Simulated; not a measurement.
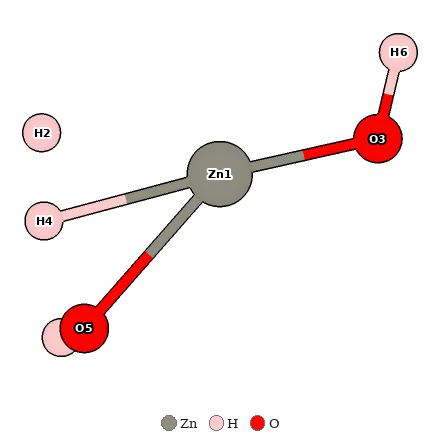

The system is the reacting system H₄O₂Zn (fragments H₄O₂Zn where the first distance is long, H₂O₂Zn + H₂ where the second is long); the picture shows the reference structure. First axis: distance H2–H4 (bond that forms). Second axis: distance H4–O5 (bond that breaks). Relaxed at each point: all other coordinates. The scan uses a 13 × 13 grid. At 2 points there is no value. Points are written as (first, second). Energies: eV, counted from the lowest grid point. Energies and slopes of some neighbouring points disagree (a jump in structure or state, or too coarse a mesh). The reference is spin-restricted, so regions where a bond is pulled apart into radicals lie too high. Theory: RKS SPW92 (LDA)/def2-SVP.

Its coordinates:

```json
{"atom": "Zn", "x (Å)": "0.2217", "y (Å)": "-0.4931", "z (Å)": "-0.1096"}
{"atom": "H", "x (Å)": "-0.6758", "y (Å)": "0.8494", "z (Å)": "-1.3174"}
{"atom": "O", "x (Å)": "0.7575", "y (Å)": "-2.0994", "z (Å)": "0.3499"}
{"atom": "H", "x (Å)": "-0.4111", "y (Å)": "1.3166", "z (Å)": "-0.4921"}
{"atom": "O", "x (Å)": "0.1202", "y (Å)": "1.5678", "z (Å)": "0.6423"}
{"atom": "H", "x (Å)": "0.6071", "y (Å)": "-2.7527", "z (Å)": "-0.3595"}
{"atom": "H", "x (Å)": "-0.6194", "y (Å)": "1.6114", "z (Å)": "1.2864"}
```

Range: distance H2–H4 (bond that forms) from 0.666 to 2.466 Å; distance H4–O5 (bond that breaks) from 0.873 to 2.673 Å.

Question: What landscape does the calculation give?

Answer: The lowest grid point is at (2.466 Å, 0.954 Å). It lies at the edge of the scanned range, so the true minimum may lie outside. Some other grid points that lie below all their computed neighbours, which need not make them true minima: (0.747 Å, 2.129 Å) (0.65 eV higher). The energy also falls towards the edge at (2.466 Å, 2.673 Å) (0.70 eV above the lowest), where a further well may lie outside the range. The highest grid point, (0.666 Å, 0.873 Å), lies 4.33 eV above the lowest.

```
second ↓, first →  0.666  0.747  0.858  0.984  1.122  1.269  1.423  1.584  1.750  1.922  2.099  2.280  2.466
            2.673   0.96   0.70   0.75   1.09   1.61   2.19   2.75   3.27   0.98   0.90   0.83   0.77   0.70
            2.487   0.94   0.67   0.71   1.05   1.57   2.16   2.73   3.25   2.99   3.09      –      –   0.98
            2.306   0.92   0.65   0.69   1.02   1.53   2.11   2.69   3.22   2.99   3.08   3.16   3.24   1.26
            2.129   0.93   0.65   0.67   0.99   1.48   2.04   2.61   3.15   3.00   3.09   3.17   3.24   3.34
            1.957   0.96   0.66   0.67   0.96   1.43   1.97   2.48   2.77   2.96   3.08   3.16   3.30   3.40
            1.791   1.03   0.72   0.71   0.96   1.38   1.87   2.27   2.56   2.77   2.93   3.05   3.15   3.25
            1.630   1.16   0.83   0.77   0.98   1.33   1.70   2.00   2.24   2.44   2.60   2.71   2.75   2.78
            1.476   1.42   1.03   0.89   1.02   1.24   1.45   1.64   1.81   1.96   2.08   2.12   2.12   2.10
            1.329   1.84   1.36   1.10   1.06   1.07   1.12   1.20   1.28   1.36   1.43   1.42   1.39   1.34
            1.191   2.46   1.84   1.38   1.05   0.86   0.78   0.75   0.75   0.77   0.79   0.75   0.69   0.63
            1.065   3.24   2.40   1.62   1.09   0.76   0.56   0.45   0.38   0.35   0.32   0.30   0.19   0.11
            0.954   3.62   2.70   2.04   1.39   0.95   0.67   0.49   0.37   0.29   0.24   0.20   0.09   0.00
            0.873   4.33   3.32   2.43   1.84   1.48   1.14   0.92   0.77   0.67   0.60   0.55   0.44   0.34
```

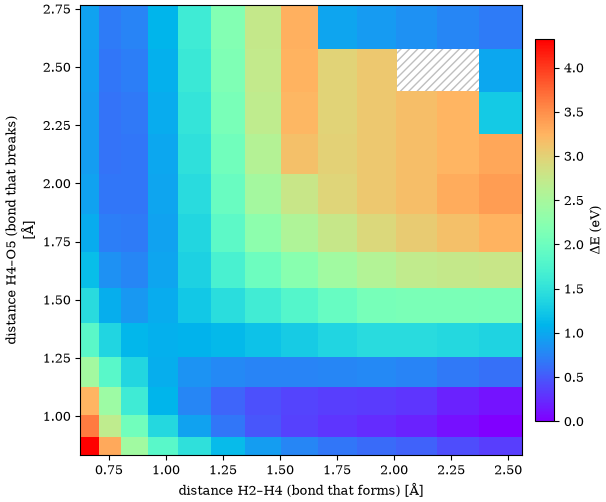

In the figure: one coloured cell a grid point, hatched blanks where no value was computed.

Time for the 167 points that were run: 36 min on 1 thread of Intel(R) Xeon(R) Platinum 8259CL CPU @ 2.50GHz (Skylake/Cascade Lake), with other jobs on the host.
